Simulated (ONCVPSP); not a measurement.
# How the debl of the p channel shapes an ONCV potential for B

One potential is built and tested. Then the debl of the p channel is changed, to learn what it costs or gains.

Program: ONCVPSP 4.0.1. Reference atom: LDA (Perdew-Wang 92), scalar-relativistic, spherical and spin-unpolarised. All values are calculated.

**1. Starting point**

Typed settings, in words:

* element: boron (B, Z = 5)
* type: optimised norm-conserving Vanderbilt (ONCV)
* frozen core: [He]
* valence charge: 3
* reference configuration: 2s2 2p1
* partial waves: 2s: rc 1.35 bohr, ncon 3, nbas 8, qcut 4.6 1/bohr, 2 projectors, debl 3.9 Ha; 2p: rc 3.75 bohr, ncon 3, nbas 8, qcut 2.8 1/bohr, 2 projectors, debl 0.55 Ha
* local potential: polynomial inside 1.35 bohr (lpopt 2, dvloc0 0 Ha)
* core correction: Teter function, fcfact 4.75, rcfact 1.55

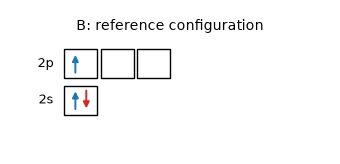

The outer shells as boxes. The arrows follow Hund's rule for the drawing; the calculation itself is spin-unpolarised.

An earlier all-electron run gives the scale for the radii.

All-electron outer shells of the reference configuration (LDA (PZ), scalar-relativistic, ld1.x):

```csv
shell,level (eV),outermost node (bohr),outermost maximum (bohr)
1s,-178.66,–,0.21
2s,-9.39,0.46,1.52
2p,-3.72,–,1.55
```

**2. The first potential**

B.dat reads:

```
# ATOM AND REFERENCE CONFIGURATION
# atsym  z   nc   nv     iexc    psfile
  B 5.00    1    2  -001012      upf
#
#   n    l    f
    1    0    2.00
    2    0    2.00
    2    1    1.00
#
# PSEUDOPOTENTIAL AND OPTIMIZATION
# lmax
    1
#
#   l,   rc,      ep,       ncon, nbas, qcut
    0    1.35    0.00    3    8    4.60
    1    3.75    0.00    3    8    2.80
#
# LOCAL POTENTIAL
# lloc, lpopt,  rc(5),   dvloc0
    4    2    1.35    0.00
#
# VANDERBILT-KLEINMAN-BYLANDER PROJECTORs
# l, nproj, debl
    0    2    3.90
    1    2    0.55
#
# MODEL CORE CHARGE
# icmod, fcfact, rcfact
    3    4.75    1.55
#
# LOG DERIVATIVE ANALYSIS
# epsh1, epsh2, depsh
   -2.00    5.00    0.02
#
# OUTPUT GRID
# rlmax, drl
    6.00    0.01
#
# TEST CONFIGURATIONS
# ncnf
    4
# nvcnf
#   n    l    f
    2
    2    0    2.00
    2    1    0.00
#
    2
    2    0    1.00
    2    1    0.00
#
    2
    2    0    2.00
    2    1    0.50
#
    2
    2    0    1.00
    2    1    2.00
#
```

The run is started by

```
$ oncvpsp.x < B.dat > B.out
```

Output in B.out (without the consistency checks and plot data):

```text
ONCVPSP  (Optimized Norm-Conservinng Vanderbilt PSeudopotential)
scalar-relativistic version 4.0.1

#   n    l    f        energy (Ha)
    1    0    2.00    -6.5660007E+00
    2    0    2.00    -3.4484330E-01
    2    1    1.00    -1.3653230E-01

Reference configufation results
  iterations    21
  all-electron total energy (Ha)   -2.43506168D+01

Begin loop to  construct optimized pseudo wave functions
and semi-local pseudopoentials for all angular momenta

   Wellstate for l =  0  n =  4
     eigenvalue =   3.5552
     asymptotic potential =   4.0552
     half-point radius =  2.7495

Calculating optimized projector #   1

 for l=   0

    Fraction of norm inside rc  0.255672
    Optimizing pswf for qcut=   4.61 a_B^-1,  ecut=  10.65 Ha
    Residual kinetic energy error=  7.29D-04 Ha

    Energy error per electron        Cutoff
         Ha          eV             Ha
         0.01000     0.27211        5.59
         0.00100     0.02721       10.03
         0.00010     0.00272       60.39
         0.00001     0.00027      132.30

Calculating optimized projector #   2

 for l=   0

    Fraction of norm inside rc  0.100512
    Optimizing pswf for qcut=   4.61 a_B^-1,  ecut=  10.65 Ha
    Residual kinetic energy error=  1.51D-02 Ha

    Energy error per electron        Cutoff
         Ha          eV             Ha
         0.01000     0.27211       11.20
         0.00100     0.02721       24.50
         0.00010     0.00272       80.72
         0.00001     0.00027      130.64

   Wellstate for l =  1  n =  4
     eigenvalue =   0.4135
     asymptotic potential =   0.9135
     half-point radius =  9.0694

Calculating optimized projector #   1

 for l=   1

    Fraction of norm inside rc  0.880809
    Optimizing pswf for qcut=   2.80 a_B^-1,  ecut=   3.91 Ha
    Residual kinetic energy error=  7.83D-05 Ha

    Energy error per electron        Cutoff
         Ha          eV             Ha
         0.01000     0.27211        2.33
         0.00100     0.02721        3.17
         0.00010     0.00272        4.19
         0.00001     0.00027       16.05

Calculating optimized projector #   2

 for l=   1

    Fraction of norm inside rc  0.259955
    Optimizing pswf for qcut=   2.80 a_B^-1,  ecut=   3.91 Ha
    Residual kinetic energy error=  1.03D-03 Ha

    Energy error per electron        Cutoff
         Ha          eV             Ha
         0.01000     0.27211        2.93
         0.00100     0.02721        4.08
         0.00010     0.00272       14.83
         0.00001     0.00027       26.50

Construct Vanderbilt / Kleinmman-Bylander projectors

B matrix Hermiticity error, ll=   0
   1   2   -1.4015E-04

  Orthonormal projector coefficients  4.5738E+00  1.0909E+00

B matrix Hermiticity error, ll=   1
   1   2   -6.0296E-06

  Orthonormal projector coefficients -6.4992E-01 -4.0257E-01

Model core correction analysis
  based on d2Exc/dn_idn_j

d2excae - all-electron derivatives

   -4.712000D-02   -4.043489D-02
   -4.043868D-02   -3.804782D-02

d2excps - pseudofunction derivatives with no core correction

   -5.045079D-02   -4.015926D-02
   -4.016108D-02   -3.937954D-02

rms 2nd derivative error    1.804207E-03

rmatch, rhocmatch    0.7708    0.7347

Teter function model core charge with specified parameters

d2excps - pseudofunction derivatives with core correction

   -4.625663D-02   -3.867137D-02
   -3.867083D-02   -3.879143D-02

rms 2nd derivative error    1.372376E-03

Pseudoatom total energy   -2.541669

Diagnostic tests using Vanderbilt-Kleinman-Bylander pseudopotentials
  1 or more projectors used as specified by nproj input data

   l    rcore       rmatch      e in        delta e   norm test  slope test

   0   1.3524621   1.3935258  -0.3448433   0.0000514   1.0000832   0.9990862
   0   1.3524621   1.3935258   3.5551567  -0.0000001   1.0001963   1.0001963

   1   3.7616624   3.8758746  -0.1365323  -0.0000213   0.9998608   0.9997561
   1   3.7616624   3.8758746   0.4134677  -0.0001044   1.0000723   1.0000723

 Testing for bound ghosts
   n   l    E NL Schr. Eq   E Basis Diag.   E Cutoff

   1   0       -0.344792       -0.312369    142.29

   2   1       -0.136554       -0.136498     21.41

 Testing for highly-localized positive-energy ghosts
       l    <radius>/rc     E Basis Diag.   E Cutoff

Test configuration 0

   n   l     f        eae           eps        diff
   1   0  2.0000   -6.56600070
   2   0  2.0000   -0.34484330   -0.34479189    5.14D-05
   2   1  1.0000   -0.13653230   -0.13655358   -2.13D-05

    Total energies and differences
      AE_ref= -2.43506168D+01  AE_tst= -2.43506168D+01  dif=  0.00D+00
      PS_ref= -2.54166883D+00  PS_tst= -2.54166883D+00  dif=  1.33D-15
      PSP excitation error= -1.33D-15

Test configuration 1

   n   l     f        eae           eps        diff
   1   0  2.0000   -7.04581955
   2   0  2.0000   -0.71333637   -0.69332372    2.00D-02

    Total energies and differences
      AE_ref= -2.43506168D+01  AE_tst= -2.40448129D+01  dif=  3.06D-01
      PS_ref= -2.54166883D+00  PS_tst= -2.24897654D+00  dif=  2.93D-01
      PSP excitation error=  1.31D-02

Test configuration 2

   n   l     f        eae           eps        diff
   1   0  2.0000   -7.68536116
   2   0  1.0000   -1.15148323   -1.12608263    2.54D-02

    Total energies and differences
      AE_ref= -2.43506168D+01  AE_tst= -2.31151283D+01  dif=  1.24D+00
      PS_ref= -2.54166883D+00  PS_tst= -1.34221864D+00  dif=  1.20D+00
      PSP excitation error=  3.60D-02

Test configuration 3

   n   l     f        eae           eps        diff
   1   0  2.0000   -6.78118468
   2   0  2.0000   -0.51641746   -0.51022641    6.19D-03
   2   1  0.5000   -0.30098290   -0.28988603    1.11D-02

    Total energies and differences
      AE_ref= -2.43506168D+01  AE_tst= -2.42425643D+01  dif=  1.08D-01
      PS_ref= -2.54166883D+00  PS_tst= -2.43592322D+00  dif=  1.06D-01
      PSP excitation error=  2.31D-03

Test configuration 4

   n   l     f        eae           eps        diff
   1   0  2.0000   -6.60349646
   2   0  1.0000   -0.36184602   -0.37456710   -1.27D-02
   2   1  2.0000   -0.15235902   -0.15881170   -6.45D-03

    Total energies and differences
      AE_ref= -2.43506168D+01  AE_tst= -2.41417005D+01  dif=  2.09D-01
      PS_ref= -2.54166883D+00  PS_tst= -2.32961699D+00  dif=  2.12D-01
      PSP excitation error= -3.14D-03
```

Run time: 3.6 s. Hardware: 1 thread, shared host.

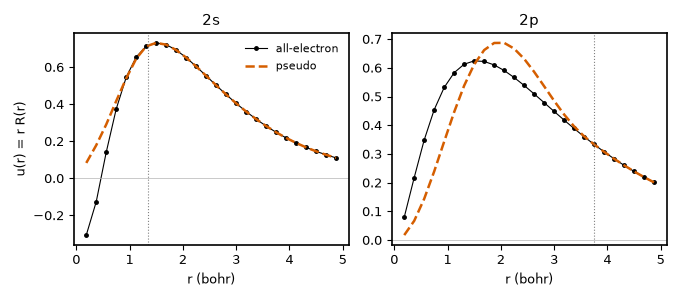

Bound waves of the atom and their pseudo partners (2s, 2p), with the matching radii dotted. The curves join 26 sampled radii.

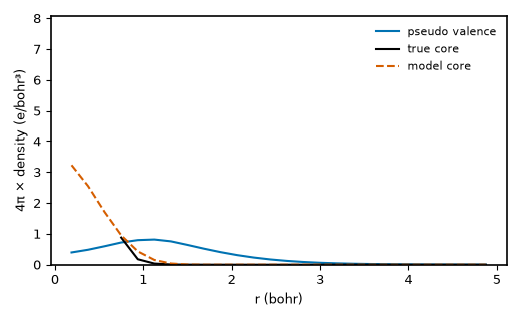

Valence density, true core and model core. The true core is left out near the nucleus, where the program caps it.

**3. The configuration tests of the same run**

Energies count from the reference configuration 2s2 2p1; the error is all-electron less pseudo.

```tsv
valence configuration	charge	ΔE all-electron (eV)	error AE − PS (meV)
2s2 2p0	+1	8.321	+356
2s1 2p0	+2	33.618	+980
2s2 2p0.5	+0.5	2.940	+63
2s1 2p2	0	5.685	-85
```

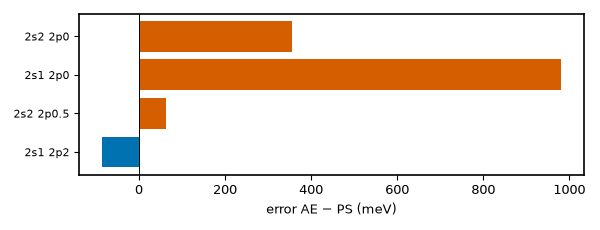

Error of the potential in each test configuration.

**4. Scattering by logarithmic derivatives**

Taken from the files of the generation run. The phase is arctan(r·R′/R) of the radial function R, unwrapped, with energies in Ha. A pole is an energy at which the radial function vanishes at the test radius. The pseudo phase is shifted by a multiple of π to meet the all-electron one at the reference energy. Levels narrower than the energy grid can be missing from the poles. The last column is the largest difference on the grid between −0.5 and +0.5 Ha.

```tsv
channel	radius (bohr)	reference (Ha)	poles AE	poles PS	window around the reference with phases within 0.05 rad (Ha)	largest difference near zero (rad)
s	1.37	-0.34	2.98	2.98	the whole range	0.000
p	3.81	-0.14	-0.07, 0.99, 2.77	-0.07, 1.00, 2.94	below 1.4	0.001
```

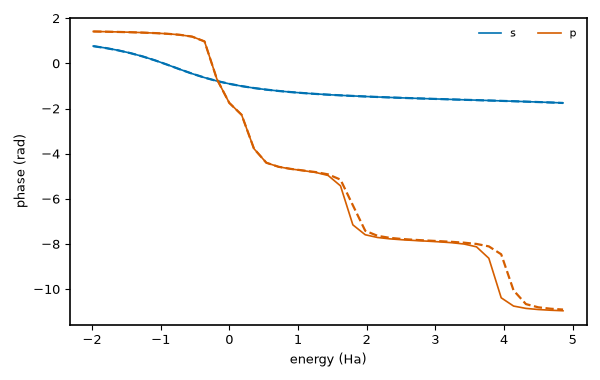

All-electron (solid) and pseudo (dashed) phases against energy.

**5. Plane-wave cutoff and ghosts**

Read off the output, the cutoffs (Ha) at which the residual kinetic energy of the hardest occupied pseudo-wave falls to 1 and 0.1 mHa per electron: 10 Ha and 60 Ha.

The program's own ghost test: no bound ghost flagged; no localised positive-energy state flagged.

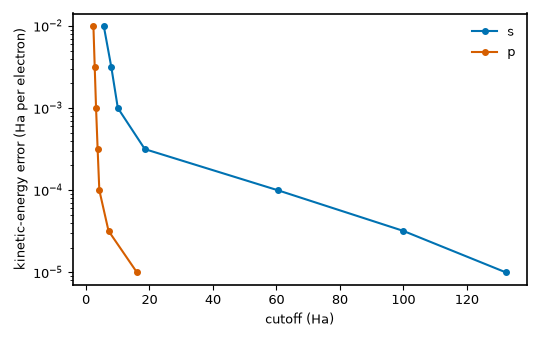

Convergence profile of the first projector's wave in each channel.

**6. Changed: debl of the p channel (Ha) = 1.8**

B.dat, as its differences from that of step 2:

```diff
@@ -24,3 +24,3 @@
     0    2    3.90
-    1    2    0.55
+    1    2    1.80
 #
```

The run is started by

```
$ oncvpsp.x < B.dat > B.out
```

What the program wrote to B.out (without the consistency checks and plot data):

```text
ONCVPSP  (Optimized Norm-Conservinng Vanderbilt PSeudopotential)
scalar-relativistic version 4.0.1

[... all-electron levels as in step 2 ...]

Begin loop to  construct optimized pseudo wave functions
and semi-local pseudopoentials for all angular momenta

   Wellstate for l =  0  n =  4
     eigenvalue =   3.5552
     asymptotic potential =   4.0552
     half-point radius =  2.7495

Calculating optimized projector #   1

 for l=   0

    Fraction of norm inside rc  0.255672
    Optimizing pswf for qcut=   4.61 a_B^-1,  ecut=  10.65 Ha
    Residual kinetic energy error=  7.29D-04 Ha

    Energy error per electron        Cutoff
         Ha          eV             Ha
         0.01000     0.27211        5.59
         0.00100     0.02721       10.03
         0.00010     0.00272       60.39
         0.00001     0.00027      132.30

Calculating optimized projector #   2

 for l=   0

    Fraction of norm inside rc  0.100512
    Optimizing pswf for qcut=   4.61 a_B^-1,  ecut=  10.65 Ha
    Residual kinetic energy error=  1.51D-02 Ha

    Energy error per electron        Cutoff
         Ha          eV             Ha
         0.01000     0.27211       11.20
         0.00100     0.02721       24.50
         0.00010     0.00272       80.72
         0.00001     0.00027      130.64

   Wellstate for l =  1  n =  6
     eigenvalue =   1.6635
     asymptotic potential =   2.1635
     half-point radius =  7.4231

Calculating optimized projector #   1

 for l=   1

    Fraction of norm inside rc  0.880809
    Optimizing pswf for qcut=   2.80 a_B^-1,  ecut=   3.91 Ha
    Residual kinetic energy error=  7.83D-05 Ha

    Energy error per electron        Cutoff
         Ha          eV             Ha
         0.01000     0.27211        2.33
         0.00100     0.02721        3.17
         0.00010     0.00272        4.19
         0.00001     0.00027       16.05

Calculating optimized projector #   2

 for l=   1

    Fraction of norm inside rc  0.214403
    Optimizing pswf for qcut=   2.80 a_B^-1,  ecut=   3.91 Ha
    Residual kinetic energy error=  1.94D-02 Ha

    Energy error per electron        Cutoff
         Ha          eV             Ha
         0.01000     0.27211        4.40
         0.00100     0.02721       19.67
         0.00010     0.00272       35.85
         0.00001     0.00027       80.35

Construct Vanderbilt / Kleinmman-Bylander projectors

B matrix Hermiticity error, ll=   0
   1   2   -1.4015E-04

  Orthonormal projector coefficients  4.5738E+00  1.0909E+00

B matrix Hermiticity error, ll=   1
   1   2   -9.6049E-06

  Orthonormal projector coefficients -1.7522E+00 -4.5368E-01

Model core correction analysis
  based on d2Exc/dn_idn_j

d2excae - all-electron derivatives

   -4.712000D-02   -4.043489D-02
   -4.043868D-02   -3.804782D-02

d2excps - pseudofunction derivatives with no core correction

   -5.044965D-02   -4.016291D-02
   -4.016473D-02   -3.938386D-02

rms 2nd derivative error    1.804204E-03

rmatch, rhocmatch    0.7708    0.7347

Teter function model core charge with specified parameters

d2excps - pseudofunction derivatives with core correction

   -4.625580D-02   -3.867454D-02
   -3.867400D-02   -3.879539D-02

rms 2nd derivative error    1.371003E-03

Pseudoatom total energy   -2.541734

Diagnostic tests using Vanderbilt-Kleinman-Bylander pseudopotentials
  1 or more projectors used as specified by nproj input data

   l    rcore       rmatch      e in        delta e   norm test  slope test

   0   1.3524621   1.3935258  -0.3448433   0.0000514   1.0000832   0.9990862
   0   1.3524621   1.3935258   3.5551567  -0.0000001   1.0001963   1.0001963

   1   3.7616624   3.8758746  -0.1365323  -0.0000214   1.0002328   1.0001275
   1   3.7616624   3.8758746   1.6634677   0.0006435   0.9997443   0.9997443

 Testing for bound ghosts
   n   l    E NL Schr. Eq   E Basis Diag.   E Cutoff

   1   0       -0.344792       -0.312369    142.29

   2   1       -0.136554       -0.136498     21.41

 Testing for highly-localized positive-energy ghosts
       l    <radius>/rc     E Basis Diag.   E Cutoff

Test configuration 0

   n   l     f        eae           eps        diff
   1   0  2.0000   -6.56600070
   2   0  2.0000   -0.34484330   -0.34479189    5.14D-05
   2   1  1.0000   -0.13653230   -0.13655370   -2.14D-05

    Total energies and differences
      AE_ref= -2.43506168D+01  AE_tst= -2.43506168D+01  dif=  0.00D+00
      PS_ref= -2.54173405D+00  PS_tst= -2.54173405D+00  dif=  8.88D-16
      PSP excitation error= -8.88D-16

Test configuration 1

   n   l     f        eae           eps        diff
   1   0  2.0000   -7.04581955
   2   0  2.0000   -0.71333637   -0.69334483    2.00D-02

    Total energies and differences
      AE_ref= -2.43506168D+01  AE_tst= -2.40448129D+01  dif=  3.06D-01
      PS_ref= -2.54173405D+00  PS_tst= -2.24902511D+00  dif=  2.93D-01
      PSP excitation error=  1.31D-02

Test configuration 2

   n   l     f        eae           eps        diff
   1   0  2.0000   -7.68536116
   2   0  1.0000   -1.15148323   -1.12610700    2.54D-02

    Total energies and differences
      AE_ref= -2.43506168D+01  AE_tst= -2.31151283D+01  dif=  1.24D+00
      PS_ref= -2.54173405D+00  PS_tst= -1.34224444D+00  dif=  1.20D+00
      PSP excitation error=  3.60D-02

Test configuration 3

   n   l     f        eae           eps        diff
   1   0  2.0000   -6.78118468
   2   0  2.0000   -0.51641746   -0.51085316    5.56D-03
   2   1  0.5000   -0.30098290   -0.29018265    1.08D-02

    Total energies and differences
      AE_ref= -2.43506168D+01  AE_tst= -2.42425643D+01  dif=  1.08D-01
      PS_ref= -2.54173405D+00  PS_tst= -2.43587147D+00  dif=  1.06D-01
      PSP excitation error=  2.19D-03

Test configuration 4

   n   l     f        eae           eps        diff
   1   0  2.0000   -6.60349646
   2   0  1.0000   -0.36184602   -0.37558402   -1.37D-02
   2   1  2.0000   -0.15235902   -0.15953811   -7.18D-03

    Total energies and differences
      AE_ref= -2.43506168D+01  AE_tst= -2.41417005D+01  dif=  2.09D-01
      PS_ref= -2.54173405D+00  PS_tst= -2.32956461D+00  dif=  2.12D-01
      PSP excitation error= -3.25D-03
```

Wall time 3.6 s (1 thread, shared host).

The tests as a table, with energies relative to 2s2 2p1.

```tsv
valence configuration	charge	ΔE all-electron (eV)	error AE − PS (meV)
2s2 2p0	+1	8.321	+356
2s1 2p0	+2	33.619	+980
2s2 2p0.5	+0.5	2.940	+60
2s1 2p2	0	5.685	-88
```

Against the first potential, the loose cutoff stays at 10 Ha, the largest test error stays at +980 meV, there is no bound ghost and the phase difference near zero goes from 0.00 to 0.67 rad.

**7. Results**

Cutoffs, loose and tight: the cutoffs (Ha) at which the residual kinetic energy of the hardest occupied pseudo-wave falls to 1 and 0.1 mHa per electron; empty and scattering waves don't count. The number of plane waves in a given cell goes as the cutoff to the power 3/2; it is given for the loose cutoff, relative to the first potential. Test errors are all-electron less pseudo. The phase difference is the largest within 0.5 Ha of zero, over the channels with partial waves.

```tsv
debl of the p channel (Ha)	outcome	cutoff, loose	cutoff, tight	plane waves, relative	bound ghosts	largest test error (meV)	phase difference near zero (rad)
0.55 (first)	generated	10 Ha	60 Ha	1.00	none	+980	0.001
1.8	generated	10 Ha	60 Ha	1.00	none	+980	0.668
```

The loose cutoff is 10 Ha at 0.55 and 10 Ha at 1.8. The largest test error is 980 meV at 0.55 and 980 meV at 1.8.

The first potential by itself. The worst unpolarised test, 2s1 2p0, is off by 980 meV on 33.6 eV; by total energies transferability rates as poor. By its cutoff, 10 Ha for the looser tolerance, it is soft on the atom at that tolerance. The tighter tolerance needs 60 Ha, and converged work needs a cutoff nearer that. At the looser tolerance the 2s wave is the slowest; 2p needs 3 Ha. It is free of bound ghosts as far as tested.
